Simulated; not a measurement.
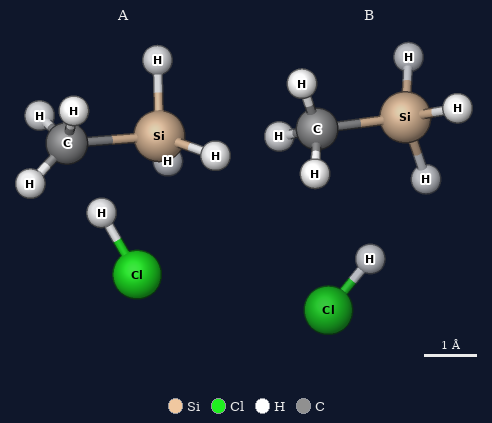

Two geometries of CH7ClSi (started from a transition state, displaced along its imaginary mode), drawn at one scale. One is the start of a relaxation, the other its converged end. The picture is a ball-and-stick view, seen at a tilt.

The calculation used an electronic-structure code, RKS PBE0-D4/def2-TZVP. Settings: force threshold 0.005 eV/Å; at most 200 steps.

> Which of the two is the end point?

Structure B is the relaxed one. The largest move after the best rigid fit is that of the Cl atom, 1.53 Å. Largest moves by element: Cl 1.53 Å, H 1.49 Å, Si 0.45 Å, C 0.39 Å. Among the contacts that change: C–H 1.524 → 3.150 Å, Cl–Si 2.738 → 4.118 Å, H–Si 1.932 → 2.965 Å, Cl–H 1.400 → 1.286 Å. Bond angles that change, for instance: Si–C–H 139.0° → 111.0°, H–Si–C 93.6° → 111.6°, Si–C–H 98.4° → 110.9°. The energy falls by 116.3 kJ/mol in 50 accepted moves (56 points after the start). Largest force component: 0.83 eV/Å at the start, 0.0013 eV/Å at the end. The line search rejected the trial steps at points 8, 16, 36, 48, 49, 51 of the run, counted from 0. The forces were under the threshold at step 46 (counted from 0), but the run went on from there. The run took 84 s on 4 threads of Arm Neoverse V1, with other jobs on the host.
